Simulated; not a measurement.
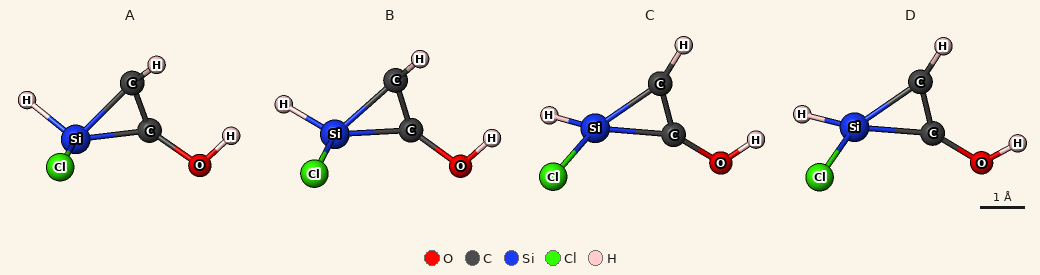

4 geometries from one relaxation of C2H3ClOSi (coarse preliminary run), in shuffled order. The picture is a ball-and-stick view, seen at a tilt.

The start comes from a force field.

Method: RKS PBE-D4/def2-SVP. (force threshold 0.03 eV/Å; at most 200 steps)

### Put them in the order of the run, from the start to the converged end.

A, B, D, C. They are steps 0, 1, 3, 8, at +174.6 kJ/mol, +87.4 kJ/mol, +10.9 kJ/mol relative to the last. Over 7 accepted moves (8 points after the start) the energy falls by 174.6 kJ/mol. Largest force component: 3.7 eV/Å at the start, 0.021 eV/Å at the end. The line search rejected the trial step at point 5 of the run, counted from 0. The atom that moves furthest after the best rigid fit is the Cl atom (0.66 Å). Largest moves by element: Cl 0.66 Å, H 0.49 Å, Si 0.43 Å, C 0.36 Å, O 0.34 Å. Some distances before and after: C–Si 1.720 → 1.818 Å, C–O 1.408 → 1.336 Å, C–Si 1.851 → 1.818 Å, Cl–Si 2.055 → 2.085 Å. Among the angles between lasting bonds that change: C–Si–H 99.6° → 125.2°, C–Si–Cl 98.3° → 122.8°, O–C–Si 134.5° → 153.0°.

The run behind this (8 atoms in its input) took 17 s of wall time on 2 threads of Arm Neoverse V1. Command: `dft run in.yaml --threads 2 --pin off --events-out ev --progress --plain --max-ram 4352MiB`. The host was shared, and the program was a development build.
